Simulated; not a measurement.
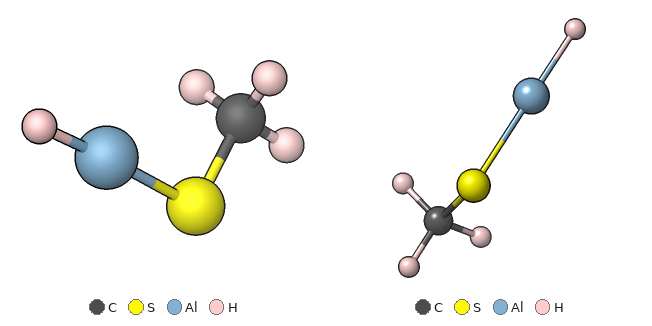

Two views of one molecule.

State: charge +1, singlet. The computed structure is the end point of a PBE0-D4/def2-TZVP optimisation. No frequency run is at hand to confirm it as a minimum.

Identify the structure.

Formula CH₄AlS⁺. This geometry has Cs symmetry. Coordination: 1 C tetrahedral; 1 S bent; 1 Al linear.

Cost: the PBE0-D4/def2-TZVP run behind this (7 atoms in its input) needed 18 s of wall time on 2 threads of Arm Neoverse V2. The host was shared, so the time is rough. The program was a development build.
